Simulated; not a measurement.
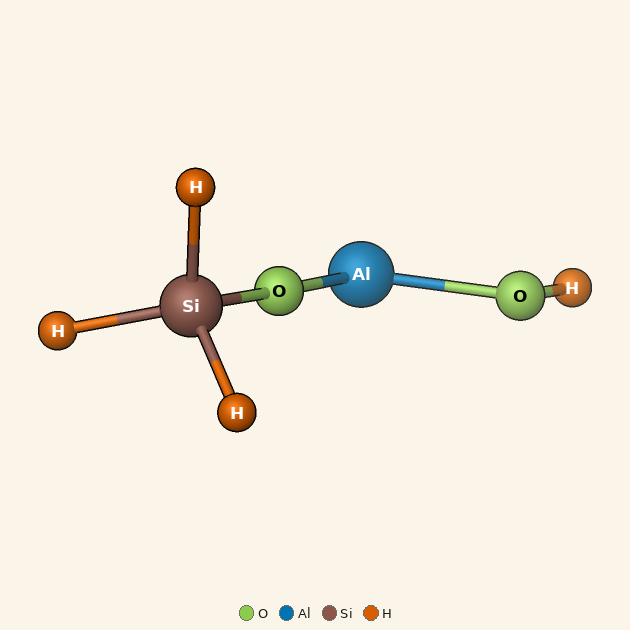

The structure as it stands in the input.

Input file:

```yaml
crystal:
  periodic: [false, false, false]
  atoms:
    - {symbol: O, position_ang: [0.891892, 1.682167, -2.054965]}
    - {symbol: Al, position_ang: [1.024227, 1.383362, -0.387415]}
    - {symbol: O, position_ang: [0.157941, 0.097265, 0.259365]}
    - {symbol: Si, position_ang: [-0.645532, -1.116928, 0.980814]}
    - {symbol: H, position_ang: [1.359484, 2.399288, -2.481999]}
    - {symbol: H, position_ang: [-0.775604, -0.854910, 2.439647]}
    - {symbol: H, position_ang: [-2.006769, -1.249866, 0.397978]}
    - {symbol: H, position_ang: [0.086560, -2.397378, 0.790874]}
basis:
  gaussian: {orbitals: "6-31G*"}
magnetization: {spin_polarized: false, initial_magnetization: 1}
hamiltonian: {xc: {name: BLYP}}
md: {timestep: 2 fs, n_steps: 30, ensemble: nvt_nose_hoover, temperature: 1000, initial_velocities: maxwell_boltzmann, seed: 783}
```

It was started with:

```sh
dft run in.yaml --threads 4 --pin off --events-out ev --progress --plain --max-ram 10444MiB
```

What the program printed (its end):

```
mean field -18633.75949808 eV, -684.7780311385 hartree, gradient 8.0e-5 eV, S^2 0.750000; 1 other end points of the search recorded, 0 dependent functions left out
the calculation of the forces begins
reference -18633.75983925 eV, -684.7780436763 hartree; 24, 23 occupied and 52, 53 virtual orbitals, 860 factors
md step    30: t =    60.00 fs  T =   491.4 K  F+E_penalty+E_count = -18633.75949808 eV  E_kin = 0.381143 eV  conserved = -18633.44809570 eV  (55 SCF iters)
Total energy: -18633.75983925 eV, -684.7780436763 hartree
Atom 0 at     0.998261     1.596407    -2.076670 Å, force    -0.635866    -1.282589    -0.474051 eV/Å
Atom 1 at     0.877495     1.390580    -0.413027 Å, force     1.501066     3.136637    -0.615014 eV/Å
Atom 2 at     0.318193     0.184171     0.503783 Å, force    -1.261646    -2.854388     1.215559 eV/Å
Atom 3 at    -0.649361    -1.116737     0.891436 Å, force    -0.478980     1.484978     1.934243 eV/Å
Atom 4 at     1.352616     2.262193    -2.651172 Å, force     0.491660     0.954441    -0.534581 eV/Å
Atom 5 at    -0.298663    -1.593860     2.245793 Å, force     0.175446     0.086639     0.468263 eV/Å
Atom 6 at    -2.077371    -0.672872     1.010051 Å, force     0.000362    -0.052570    -0.315231 eV/Å
Atom 7 at    -0.510393    -2.315045     0.182739 Å, force     0.207957    -1.473148    -1.679188 eV/Å
Dipole moment:     0.071464     0.160295    -0.246300 e Å
```

The run converged.

Cost: the calculation behind this (8 atoms in its input) took 15 s on 4 threads of Intel Xeon 6975P-C. The host was shared, so the time is rough. The program was a development build.
